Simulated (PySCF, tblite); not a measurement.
# C₅H₆N₂Si: geometry, infrared bands and NMR shifts

Aim: predict the infrared bands and NMR shifts of C₅H₆N₂Si (`CC#C/C=N/[SiH2]C#N`).

Programs: tblite 0.8.0 and PySCF 2.14.0, with density-fitted response routines of our own. Each step states its level of theory. These are calculated values for one molecule in the gas phase, unless marked as measured. Atoms count from 0, in the outputs and in this text.

### Step 1. The molecule as given

14 atoms, charge 0, multiplicity 1; geometry from: force field or distance geometry start.

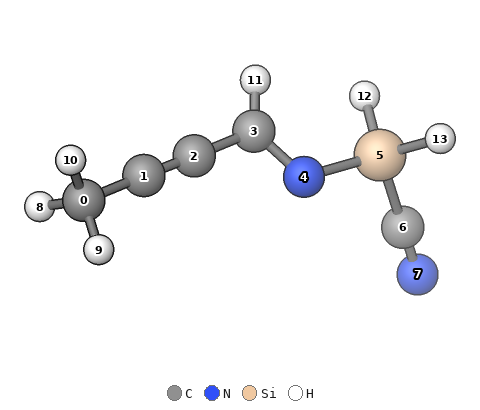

As it starts; carbon grey, nitrogen blue, silicon light orange, hydrogen white, atoms numbered.

### Step 2. Optimising the geometry with GFN2-xTB

Job settings and geometry (Å):

```
{"job": {"kind": "relax", "xc": "GFN2-xTB", "basis": "xTB"}, "charge": 0, "multiplicity": 1}
C     -3.277200    -1.709900     0.720000
C     -2.126600    -0.865100     0.379400
C     -1.169700    -0.171600     0.120900
C     -0.028300     0.668100    -0.216300
N      0.993700     0.504700     0.575400
Si     2.462900     1.442800     0.296300
C      3.929600     0.335600     0.382700
N      4.865100    -0.382500     0.463400
H     -3.380500    -2.459200    -0.097900
H     -3.090500    -2.164600     1.709600
H     -4.196000    -1.061000     0.779500
H     -0.048200     1.347100    -1.040700
H      2.444700     1.950200    -1.069800
H      2.620400     2.565100     1.255500
```

Started as:

```sh
OMP_NUM_THREADS=1 python probes_run.py task.json out
```

The driver reads the jobs from task.json and runs them one after another.

**Question.** This job is followed by: GFN2-xTB harmonic vibrations, gas phase; GIAO PBE0/pcSseg-1 NMR shielding, non-relativistic, gas phase. Predict these results of the whole session: strongest single infrared mode (GFN2-xTB); zero-point energy (GFN2-xTB); ¹³C shifts against TMS (PBE0/pcSseg-1); ¹H shifts against TMS (PBE0/pcSseg-1, means over atoms taken as alike); ¹⁵N shifts against NH3 (PBE0/pcSseg-1); ²⁹Si shifts against TMS (PBE0/pcSseg-1); surface potential, least and greatest.

**Answer**, as computed:

```
                                                              quantity                               value
                             strongest single infrared mode (GFN2-xTB)               1702 cm⁻¹, 449 km/mol
                                          zero-point energy (GFN2-xTB)                       56.9 kcal/mol
                                ¹³C shifts against TMS (PBE0/pcSseg-1)  163.0, 123.5, 106.1, 88.0, 5.8 ppm
¹H shifts against TMS (PBE0/pcSseg-1, means over atoms taken as alike)                8.34, 5.32, 2.34 ppm
                                ¹⁵N shifts against NH3 (PBE0/pcSseg-1)                    389.6, 359.6 ppm
                               ²⁹Si shifts against TMS (PBE0/pcSseg-1)                           -69.3 ppm
                                 surface potential, least and greatest                  -1.82 V and 1.50 V
```

The optimisation took 67 steps and gained 0.466 eV; among the close pairs (by a distance rule), N4–Si5 changed most, from 1.765 to 1.706 Å. The lowest mode is imaginary (40i cm⁻¹), so the xTB geometry is not a minimum. The strongest single mode, at 1702 cm⁻¹, moves mainly C3 and N4. Unscaled tight-binding wavenumbers are off by several per cent, some by more. Its intensities can rank the bands wrongly. At PBE0/pcSseg-1: The largest span, 803 ppm, is at N4, where the paramagnetic term is -454 ppm. At PBE0/pcSseg-1, counted by nearest atom on the grid, the HOMO lies on N4 67 %; H11, H12 about 9 % each, the LUMO on C3 28 %; N4 26 %.

Wall-clock with 14 atoms in the input: PBE0/pcSseg-1 NMR shielding in PySCF, 51 s, on one thread of Arm Neoverse N1. The hosts were shared with other jobs, which can slow a run.
